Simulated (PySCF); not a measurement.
CH₅ClGeP (charge −1): NMR shielding calculation

- system: CH₅ClGeP, charge −1
- method: GIAO CAM-B3LYP/pcSseg-1 NMR shielding, non-relativistic, gas phase (PySCF 2.14.0)

The geometry comes from this level: GFN2-xTB, coordinate held. Figures and captions count atoms from 1; the log counts them from 0 in places.

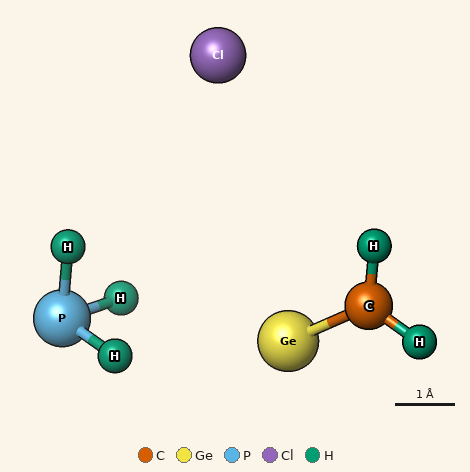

**Figure 1.** The structure (ball-and-stick view, seen at a tilt). Sticks mark near contacts. Bond lengths as drawn: C–Ge 1.85 Å, C–H 1.07 to 1.09 Å and H–P 1.39 to 1.40 Å.

## Input
```
{"job": {"kind": "nmr", "xc": "CAM-B3LYP", "basis": "pcSseg-1", "every": 1, "pop": false}, "charge": -1, "multiplicity": 1}
C     -1.023460     1.804820    -1.583891
Ge    -0.373714     0.075641    -1.482833
P      1.786684    -2.305875     0.786280
Cl    -1.586037     0.953123     3.345494
H      0.440848    -2.451921     0.485090
H     -1.400843     2.339697    -0.734610
H     -1.199995     2.307995    -2.539980
H      1.925441    -1.282716    -0.156173
H      1.495918    -1.435393     1.834313
```

The first line tells a small driver script what to run in PySCF; the rest is the geometry in Å.

Run as:
```bash
OMP_NUM_THREADS=1 python <driver script> task.json out
```

## What the program printed
```
coarse grid: 37688 points
cycle   1  E = -2919.3466153084  dE = -1.056e+00  |g| = 1.025e+00  |ddm| = 2.468e+00
cycle   2  E = -2918.0259161007  dE =  1.321e+00  |g| = 1.759e+00  |ddm| = 2.712e+00
cycle   3  E = -2919.4504728681  dE = -1.425e+00  |g| = 4.068e-01  |ddm| = 2.614e+00
cycle   4  E = -2919.4990186523  dE = -4.855e-02  |g| = 1.585e-01  |ddm| = 4.688e-01
cycle   5  E = -2919.5086789756  dE = -9.660e-03  |g| = 5.102e-02  |ddm| = 3.023e-01
cycle   6  E = -2919.5095654922  dE = -8.865e-04  |g| = 2.180e-02  |ddm| = 1.203e-01
cycle   7  E = -2919.5097675747  dE = -2.021e-04  |g| = 5.242e-03  |ddm| = 3.142e-02
cycle   8  E = -2919.5098050899  dE = -3.752e-05  |g| = 2.264e-03  |ddm| = 2.064e-02
cycle   9  E = -2919.5098171390  dE = -1.205e-05  |g| = 1.389e-03  |ddm| = 1.399e-02
cycle  10  E = -2919.5098200725  dE = -2.933e-06  |g| = 3.339e-04  |ddm| = 8.664e-03
final grid: 74784 points
cycle  11  E = -2919.5098267495  dE = -1.045e-07  |g| = 2.385e-04  |ddm| = 1.540e-03
cycle  12  E = -2919.5098267742  dE = -2.476e-08  |g| = 2.494e-04  |ddm| = 7.365e-04
cycle  13  E = -2919.5098267865  dE = -1.233e-08  |g| = 5.268e-05  |ddm| = 2.611e-04
cycle  14  E = -2919.5098267892  dE = -2.631e-09  |g| = 2.717e-05  |ddm| = 1.375e-04
cycle  15  E = -2919.5098267915  dE = -2.331e-09  |g| = 1.544e-05  |ddm| = 2.402e-04
cycle  16  E = -2919.5098267918  dE = -2.483e-10  |g| = 3.106e-06  |ddm| = 7.740e-05
```

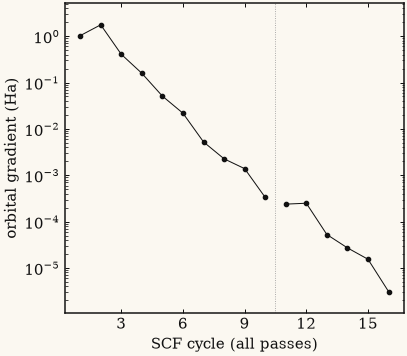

**Figure 2.** Convergence of the self-consistent field: orbital gradient against the SCF cycle. The dotted line marks the change from a coarse to the final integration grid. The first 10 cycles use a coarse grid, the final grid takes over at cycle 11, and the field converges after 16 cycles in all.

```
converged SCF energy = -2919.5098267918

GIAO shielding tensors (ppm)
atom      isotropic    diamagn.    paramagn.     s11        s22        s33       span
  0 C        8.315     259.361    -251.046   -305.872     97.289    233.527    539.398
  1 Ge    -728.488    2758.337   -3486.825  -1525.240   -430.510   -229.715   1295.526
  2 P      564.556     967.199    -402.644    514.712    572.023    606.932     92.221
  3 Cl    1039.203    1151.211    -112.008    932.689   1023.781   1161.140    228.451
  4 H       30.267      32.202      -1.935     26.369     27.098     37.333     10.964
  5 H       22.296      32.595     -10.299     10.668     26.418     29.802     19.134
  6 H       22.389      29.479      -7.090      9.704     28.472     28.991     19.288
  7 H       29.857      32.285      -2.428     25.284     26.731     37.556     12.272
  8 H       29.098      31.085      -1.987     24.885     25.481     36.928     12.043
```

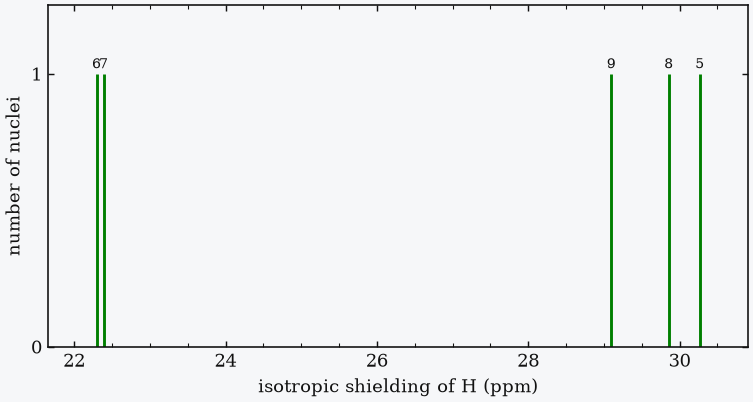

**Figure 3.** Isotropic shieldings of the hydrogen nuclei in this fixed geometry, labelled by atom number; shielding grows to the right, so chemical shift grows to the left. The least shielded is H6 (22.3 ppm), the most shielded H5 (30.3 ppm).

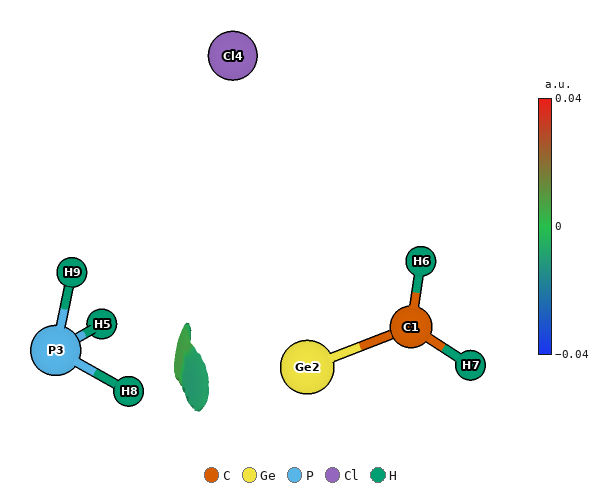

**Figure 4.** Non-covalent interaction (NCI) plot: the surface where the reduced density gradient is 0.5, for densities under 0.05 a.u., coloured by sign(λ₂)ρ; seen face on.

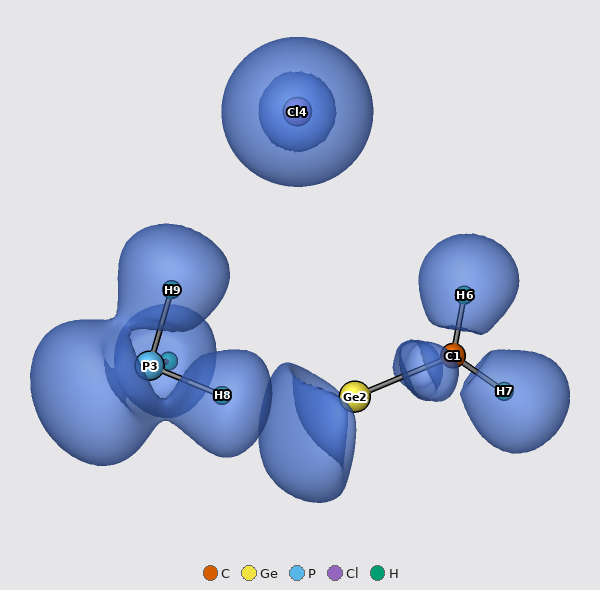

**Figure 5.** Isosurface of the ELF at 0.75 (blue), seen at a tilt. Only the valence region is drawn (cores and ρ < 0.01 e/Å³ removed). C–Ge (1.85 Å): the ELF peaks at about 0.90 in the valence shell of C, 0.7 Å from its nucleus, and is about 0.60 at the midpoint.

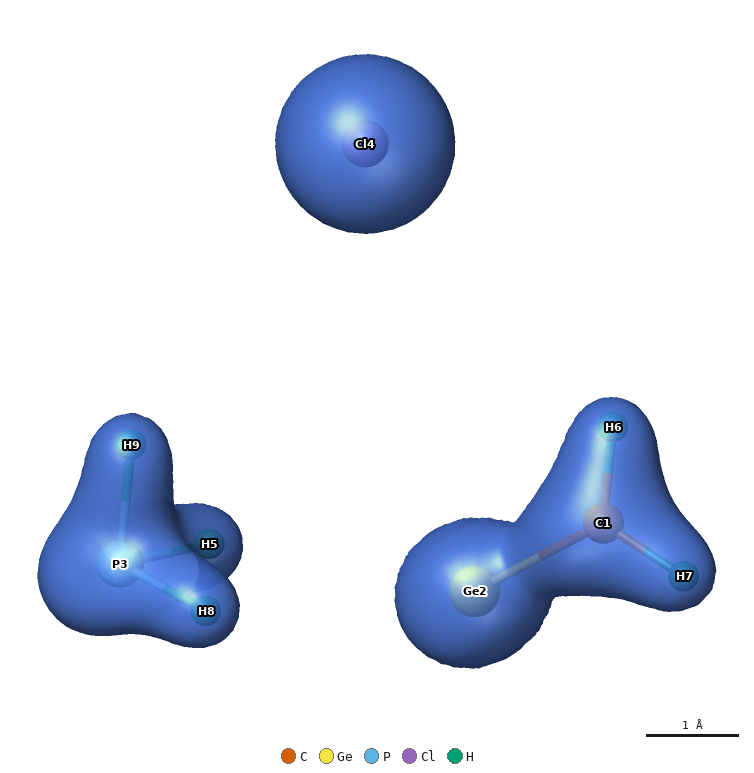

**Figure 6.** Isosurface of the electron density at 0.6 e/Å³ (blue), seen at a tilt. At this value the surface falls into three separate pieces. It is pinched off along the Ge···H (2.98 Å) contacts. On the grid the lowest density along these lines, outside the cores, is 0.06 e/Å³ (Ge···H, 2.98 Å), 1 e/Å³ (C–Ge, 1.85 Å), 1.9 e/Å³ (C–H, 1.07 Å) and 1.1 e/Å³ (P–H, 1.39 Å).

## Summary

| quantity | value |
| --- | --- |
| outcome | converged |
| total energy | −2919.509827 hartree |
| HOMO | −1.91 eV |
| LUMO | 1.33 eV |
| isotropic shielding, C | 8.3 ppm |
| isotropic shielding, Ge | −728.5 ppm |
| isotropic shielding, P | 564.6 ppm |
| isotropic shielding, Cl | 1039.2 ppm |
| isotropic shielding, H | 22.3 to 30.3 ppm |
| hardware | 1 CPU thread, shared host |
| wall time | 22 s |
| peak memory | 0.69 GiB |

## Notes

Spin–orbit coupling is left out, which matters for the heavy atoms.

Hardware: one thread of Intel Xeon at 2.8 GHz. The machine was shared with other jobs.
